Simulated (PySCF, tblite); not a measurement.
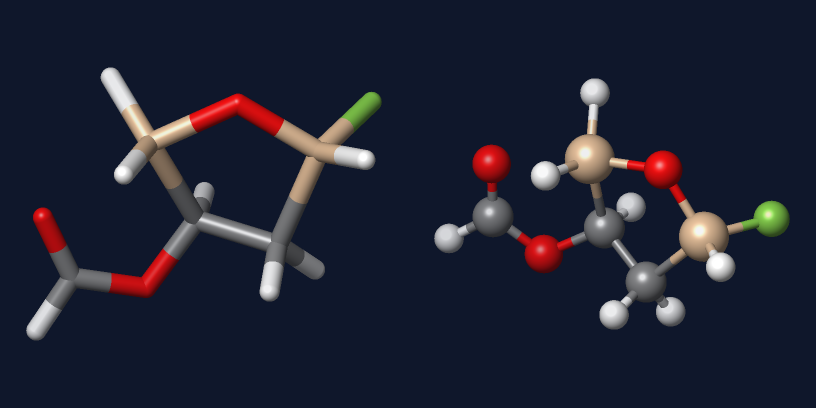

The same structure drawn twice, from different directions. Colours: oxygen red, carbon grey, silicon light orange, fluorine green, hydrogen white.

The geometry was computed by an optimisation with GFN2-xTB. A GFN2-xTB frequency run at this geometry shows a minimum.

Description:

The molecule is C3H7FO3Si2. Its SMILES string is `O=CO[C@@H]1C[Si@@H](F)O[SiH2]1`. Independent rings (smallest set): 1 of 5 members. Among its groups: ester, Si–H bond, Si–O bond. This geometry has C1 symmetry. Coordination, clear cases only: 1 C trigonal planar; 2 O bent; 2 C tetrahedral; 1 Si tetrahedral.

More results for the same structure follow; atom numbers are the same in all pictures, views and colours differ.

Shape

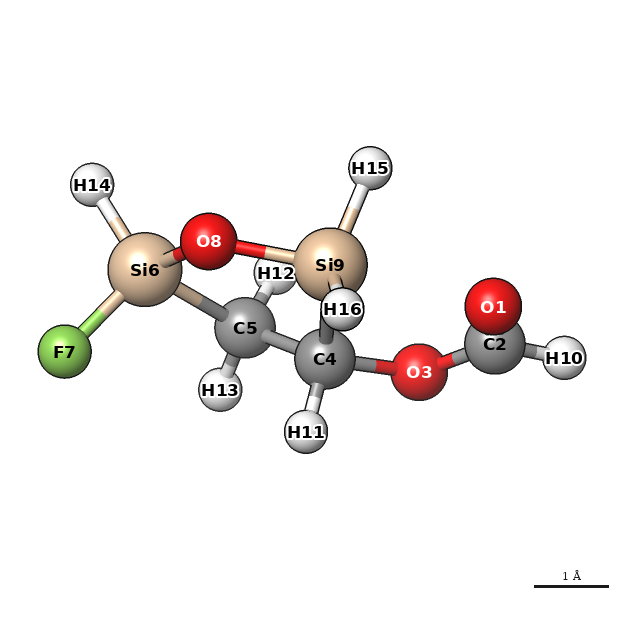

Atoms carry their numbers in the input. A GFN2-xTB frequency run at this geometry shows a minimum.

Which atoms are bonded, and how long are the bonds?

```csv
bond,length (Å),order
O1–C2,1.211,double
C2–O3,1.289,single
C2–H10,1.100,single
O3–C4,1.446,single
C4–C5,1.523,single
C4–Si9,1.931,single
C4–H11,1.096,single
C5–Si6,1.906,single
C5–H12,1.090,single
C5–H13,1.089,single
Si6–F7,1.608,single
Si6–O8,1.608,single
Si6–H14,1.443,single
O8–Si9,1.676,single
Si9–H15,1.456,single
Si9–H16,1.449,single
```

Dipole moment

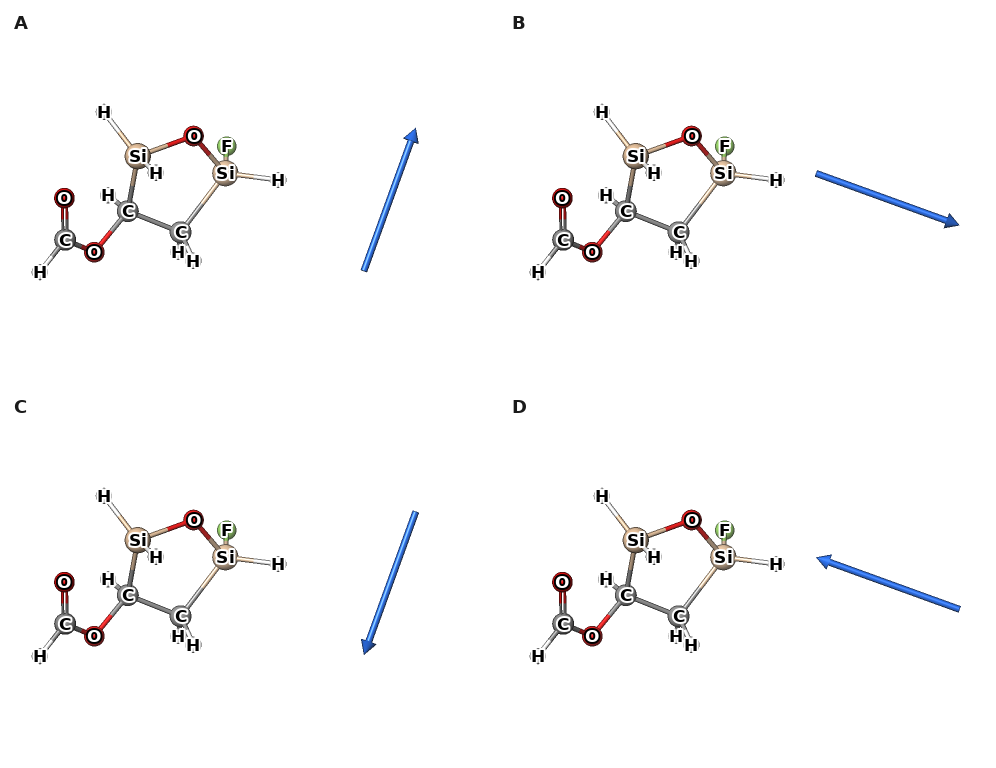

The same molecule four times, each with an arrow. A GFN2-xTB frequency run at this geometry shows a minimum. Properties computed with PBE0/pcSseg-1, gas phase (PySCF 2.14.0).

> Which arrow points along the dipole moment, from the negative to the positive end?

C. The dipole moment is 3.66 D.

Ring current

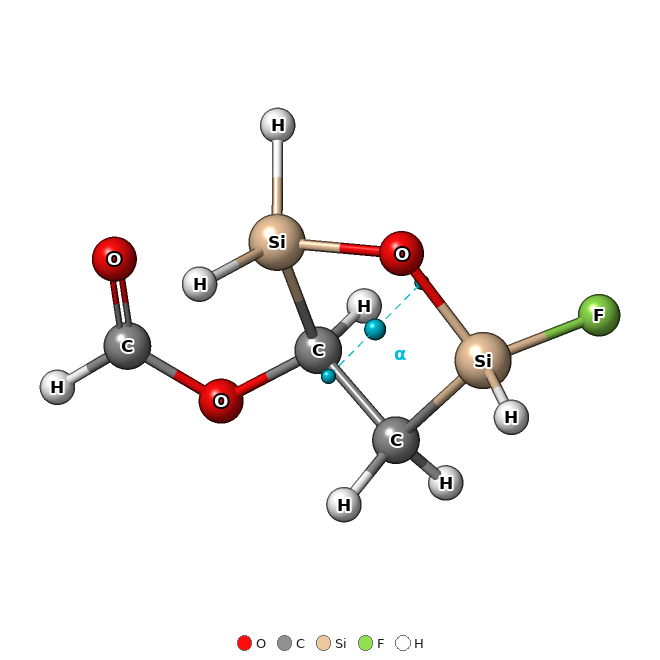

The small points mark where nucleus-independent chemical shifts (NICS) were computed: at the centre of each lettered ring and 1 Å above and below it. A GFN2-xTB frequency run at this geometry shows a minimum. Method: GIAO PBE0/pcSseg-1 NMR shielding, non-relativistic, gas phase (PySCF 2.14.0).

Give NICS(0), NICS(1) and the out-of-plane component NICS(1)zz for each ring (means of the two sides).

| ring | members | NICS(0) | NICS(1) | NICS(1)zz |
| --- | --- | --- | --- | --- |
| α | C2OSi2 | −4.9 | −3.0 | −0.6 |

Values in ppm.

> What do the values say about the ring currents?

Ring α: weak, as in a non-aromatic ring. NICS is one index among several.

NMR shielding

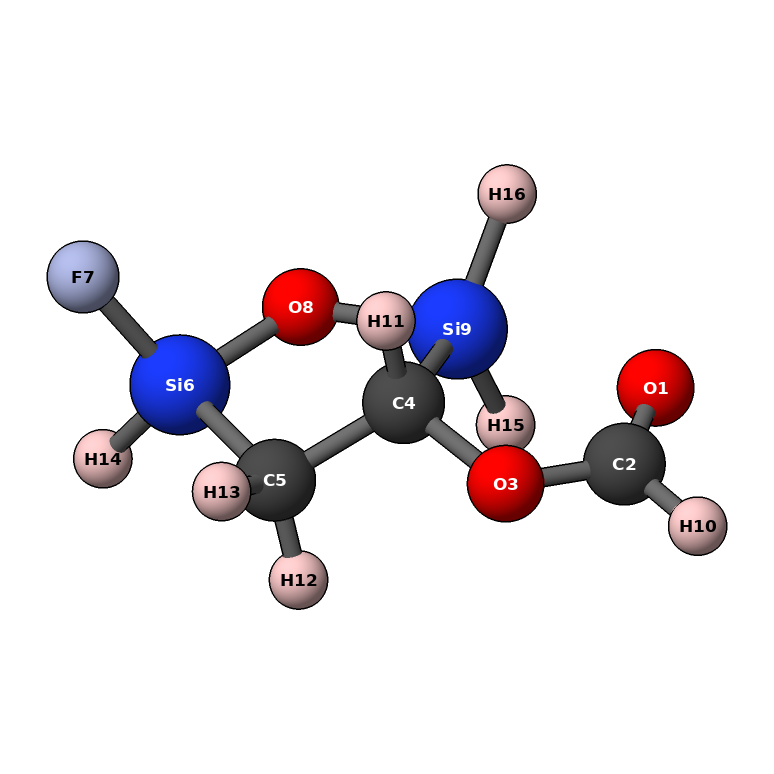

A GFN2-xTB frequency run at this geometry shows a minimum. Properties computed with GIAO PBE0/pcSseg-1 NMR shielding, non-relativistic, gas phase (PySCF 2.14.0). Principal shieldings σ11 ≤ σ22 ≤ σ33, span Ω = σ33 − σ11, skew κ = 3(σiso − σ22)/Ω.

> Which O atom has the most anisotropic shielding?

O1, with a span of 583 ppm.

Give the shielding tensors of the O atoms.

| atom | σ11 | σ22 | σ33 | σiso | Ω | κ |
| --- | --- | --- | --- | --- | --- | --- |
| O1 | −307.2 | −159.5 | 276.3 | −63.5 | 583.5 | 0.49 |
| O3 | −84.1 | 145.5 | 223.7 | 95.0 | 307.8 | −0.49 |
| O8 | 147.5 | 236.6 | 277.8 | 220.6 | 130.3 | −0.37 |

Shieldings and span in ppm.

The geometry is semi-empirical. Around Si such bond lengths and angles can be off by a tenth of an ångström or more and by several degrees, and values that hang on the shape move with them.

Wall time with 16 atoms in the input: PBE0/pcSseg-1 NMR shielding in PySCF, 41 s, on one thread of Arm Neoverse V1. The hosts were shared, so the times are rough.
